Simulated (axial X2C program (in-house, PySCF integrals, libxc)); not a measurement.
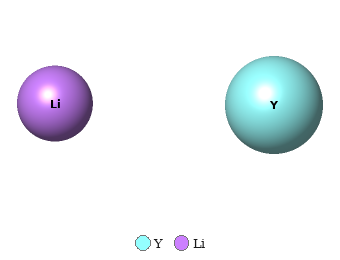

Fig. 1: The molecule at the reference distance of 3.218 Å.

Run report: YLi⁺, relativistic diatomic calculation

System: YLi⁺, single determinant with Ω = 5/2 (not the lowest found). The distance is the PBE0 minimum at charge 1.
Method: expectation values, HF and Kohn-Sham, two-component X2C with atomic mean-field Coulomb and Gaunt terms, Y dyall-cv3z, Li dyall-cv3z (cores contracted) (axial X2C program (in-house, PySCF integrals, libxc)).

## Input
```
{"zs": [39, 3], "q": 1, "bas": ["dyall-cv3z", "dyall-cv3z"], "r0": 2.96, "levels": ["PBE0", "HF", "BHandHLYP", "LDA", "TPSSh"], "nst": 3}
```

The line is the task of a batch: nuclear charges, charge, bases, the levels to run, a first guess of the distance and further settings. This report covers the levels named above. The log is that of the reference distance, started from orbitals converged before.

Hardware: 1 thread of Intel Xeon (Sapphire Rapids), 64 GiB of memory available, shared host.

The run was one of a batch that the task file lists, launched with:
```bash
python <driver script> task.json out
```

## Log
```
two-component X2C + atomic mean field  PBE0
basis functions 202  fitting functions 922  grid points 5088
iter        total energy     max residual
   1      -3390.668785807     4.61e-05
   2      -3390.668785816     1.20e-05
   3      -3390.668785821     1.22e-05
   4      -3390.668785823     6.89e-06
converged
one-electron -4713.95683371  Coulomb 1417.27232980  exact exchange -27.51146955  xc functional -84.25214521  nuclear repulsion 19.23981780  atomic mean-field constant -1.46048495
```

## Expectation values by level of theory

```tsv
quantity	PBE0	HF	BHandHLYP	LDA	TPSSh
effective field for an electron dipole moment (GV/cm)	−0.657	−2.46	−0.461	−0.310	−0.580
field gradient at the first nucleus (a.u.)	0.793	0.383	0.927	0.767	0.728
field gradient at the second nucleus (a.u.)	−0.0153	−0.0144	−0.0143	−0.0157	−0.0153
A∥/gI, first nucleus (MHz)	341	508	218	270	368
A∥/gI, second nucleus (MHz)	−7.92	−19.8	−5.06	−4.27	−8.69
```

Each column comes from one determinant, in a basis with contracted cores. The levels disagree widely: the effective field runs from −2.46 to −0.310 GV/cm, A∥/gI at the first nucleus runs from 218 to 508 MHz, A∥/gI at the second nucleus runs from −19.8 to −4.27 MHz and the field gradient at the first nucleus runs from 0.383 to 0.927 a.u. They may not all have settled in the same state, and these values aren't reliable properties of the molecule.

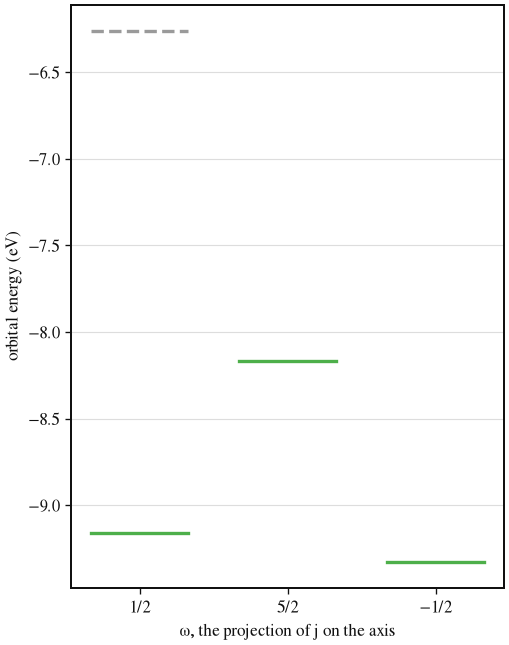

Fig. 2: Orbital energies (PBE0) near the frontier at 3.22 Å, filled (solid) and empty (dashed). The highest filled spinor (5/2; 100 % Y d) lies at −8.16 eV, the lowest empty one (1/2; 62 % Y d, 14 % Y p) at −6.26 eV.

## Summary

| quantity | value |
| --- | --- |
| outcome | converged; the levels of theory disagree widely |
| wall time | 6.9 s |
| peak memory | 0.39 GiB |
